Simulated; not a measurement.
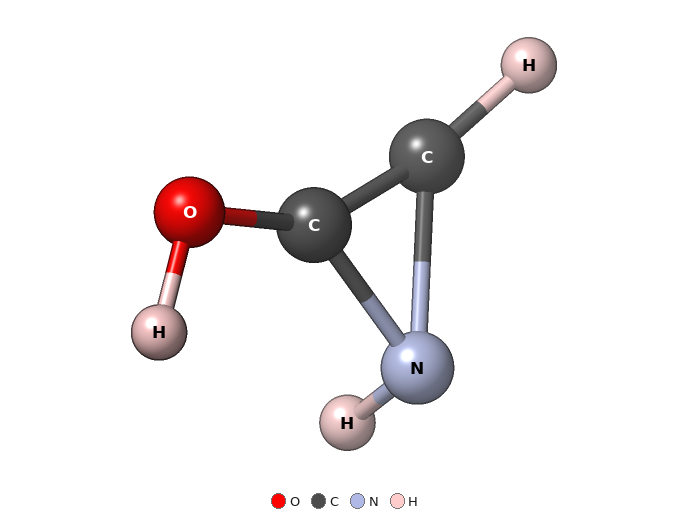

The picture shows the input geometry.

Input file:

```yaml
crystal:
  periodic: [false, false, false]
  atoms:
    - {symbol: O, position_ang: [-0.925855, 1.295879, -0.410757]}
    - {symbol: C, position_ang: [-0.155204, 0.335388, 0.045896]}
    - {symbol: C, position_ang: [0.667874, -0.146409, 0.891482]}
    - {symbol: N, position_ang: [0.046799, -1.043681, -0.259924]}
    - {symbol: H, position_ang: [-1.408793, 0.958723, -1.174996]}
    - {symbol: H, position_ang: [1.082772, -0.342054, 1.858476]}
    - {symbol: H, position_ang: [0.753706, -1.125946, -0.995979]}
basis:
  gaussian: {orbitals: def2-SVP}
hamiltonian: {xc: {name: revPBE}, dispersion: d3bjatm}
md: {timestep: 0.5 fs, n_steps: 30, ensemble: nvt_nose_hoover, temperature: 500, initial_velocities: maxwell_boltzmann, seed: 563}
```

It was started with:

```sh
dft run in.yaml --threads 2 --pin off --events-out ev --progress --plain --max-ram 4352MiB
```

What the program printed (its end):

```
mean field -5650.16125283 eV, -207.6395962247 hartree, gradient 2.6e-5 eV, S^2 0.000000; 1 other end points of the search recorded, 0 dependent functions left out
the calculation of the forces begins
reference -5650.16128296 eV, -207.6395973320 hartree; 15, 15 occupied and 56, 56 virtual orbitals, 805 factors
md step    30: t =    15.00 fs  T =   322.7 K  F+E_penalty+E_count = -5650.43694594 eV  E_kin = 0.208555 eV  conserved = -5650.22966564 eV  (29 SCF iters)
Total energy: -5650.43697607 eV, -207.6497288669 hartree
Atom 0 at    -0.942113     1.287458    -0.454230 Å, force     1.322522    -0.647382     1.714631 eV/Å
Atom 1 at    -0.168311     0.290231     0.102258 Å, force    -0.721837     1.395585    -0.225023 eV/Å
Atom 2 at     0.760474    -0.105483     0.959387 Å, force    -0.401990    -0.207537    -0.176994 eV/Å
Atom 3 at    -0.009238    -1.020391    -0.306438 Å, force     1.154345    -0.337441    -0.635882 eV/Å
Atom 4 at    -1.243469     0.882481    -1.272819 Å, force    -0.462751    -0.233499    -0.784104 eV/Å
Atom 5 at     1.072978    -0.540535     1.930554 Å, force    -0.333702     0.388541    -0.496838 eV/Å
Atom 6 at     0.687702    -0.990769    -1.114606 Å, force    -0.556587    -0.358267     0.604209 eV/Å
Dipole moment:    -0.010420     0.071378    -0.273355 e Å
```

The calculation finished and met its thresholds.

Timing: the calculation behind this (7 atoms in its input) took 21 s of wall time on 2 threads of Arm Neoverse V2. The host was shared with other jobs. The program was a development build.
